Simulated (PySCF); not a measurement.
# C2H4 (SMILES C=C) at PBE0/STO-6G

What is the vertical singlet–triplet gap of C2H4 at PBE0/STO-6G? Input form: a Python script.

The calculation is run with PySCF 2.14.0.

6 further runs of the same task are left out: 6 set aside as unsound or not needed.

## Step 1: Starting point

C2H4 has 6 atoms, charge 0, and is taken as a singlet. SMILES: `C=C`. The shape is that of a GFN2-xTB optimisation.

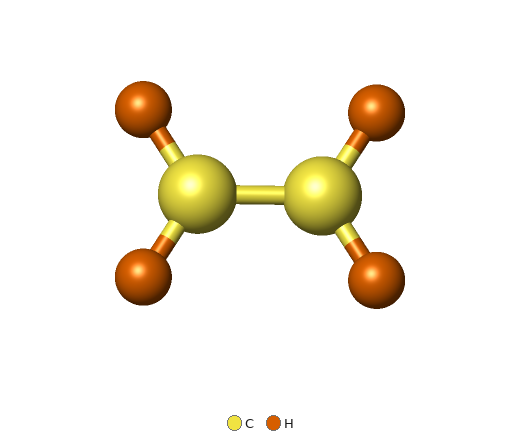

Viewed from a chosen angle; carbon yellow, hydrogen orange.

## Step 2: The energy at PBE0/STO-6G

input.py

```python
from pyscf import gto, dft

mol = gto.Mole()
mol.atom = '''
C   -0.086880  -0.636790  -0.142220
C    0.086650   0.636720   0.142160
H    0.031180  -1.409010   0.600400
H   -0.356240  -0.969850  -1.131230
H   -0.029250   1.409080  -0.600620
H    0.354540   0.969850   1.131520
'''
mol.max_memory = 1860
mol.verbose = 3
mol.basis = 'sto-6g'
mol.build()

mf = dft.RKS(mol)
mf.xc = 'pbe0'
mf.grids.level = 5
mf.conv_tol = 1e-10
mf.kernel()
if not mf.converged:
    mf = mf.newton().run(mf.mo_coeff, mf.mo_occ)

e_tot = mf.e_tot
print('E = %.10f Eh' % e_tot)
```

Launch:

```
OMP_NUM_THREADS=1 python input.py
```

Standard output:

```text
converged SCF energy = -78.2865108617645
E = -78.2865108618 Eh
```

It took 1.9 s on 1 thread of Arm Neoverse V2, shared host; peak memory 0.18 GiB.

## Step 3: The triplet, same level

input.xyz

```xyz
6

C     -0.086880    -0.636790    -0.142220
C      0.086650     0.636720     0.142160
H      0.031180    -1.409010     0.600400
H     -0.356240    -0.969850    -1.131230
H     -0.029250     1.409080    -0.600620
H      0.354540     0.969850     1.131520
```

job.py

```python
from pyscf import gto, dft

mol = gto.M(
    atom='input.xyz',
    charge=0,
    max_memory=1860,
    verbose=3,
    spin=2,
    basis='sto-6g',
)

mf = dft.UKS(mol)
mf.xc = 'pbe0'
mf.grids.level = 5
mf.conv_tol = 1e-10
mf.kernel()
if not mf.converged:
    mf = mf.newton().run(mf.mo_coeff, mf.mo_occ)

e_final = mf.e_tot
print(f'total energy: {e_final:.8f} hartree')
```

Launch:

```
OMP_NUM_THREADS=1 python job.py
```

Standard output:

```text
WARN: HOMO 0.0356647350442354 >= LUMO -0.263014623744948

WARN: HOMO -0.0129490710093105 >= LUMO -0.0290109065270399

WARN: HOMO -0.0430080886110783 >= LUMO -0.054280203191061

WARN: HOMO -0.0411375067124991 >= LUMO -0.0499433308276731

WARN: HOMO -0.0414168383077159 >= LUMO -0.0499068995820904

WARN: HOMO -0.0414212709777645 >= LUMO -0.0499075961922435

WARN: HOMO -0.04142119732952 >= LUMO -0.0499080496211616

WARN: HOMO -0.0414211700058121 >= LUMO -0.0499080278152477

converged SCF energy = -78.1014769787004  <S^2> = 2.0071866  2S+1 = 3.0047873
total energy: -78.10147698 hartree
```

It took 2.6 s on 1 thread of Arm Neoverse V2, shared host; peak memory 0.18 GiB.

## Step 4: Outcome

At PBE0/STO-6G:

| quantity | value |
| --- | --- |
| singlet: total energy | -78.28651 Eh |
| singlet: dipole moment | 0.00 D |
| singlet: HOMO energy | -6.34 eV |
| singlet: LUMO energy | 3.42 eV |
| singlet: HOMO–LUMO gap | 9.77 eV |
| triplet: total energy | -78.10148 Eh |
| triplet: dipole moment | 0.00 D |
| triplet: HOMO energy (highest over α and β) | -1.13 eV |
| triplet: ⟨S²⟩ | 2.007 |
| vertical energy of the triplet above the singlet | 5.035 eV |

**Reading.** At this shape the triplet lies 5.04 eV (486 kJ/mol) above the singlet. In a minimal basis such a difference can be off by several eV, whatever the method.
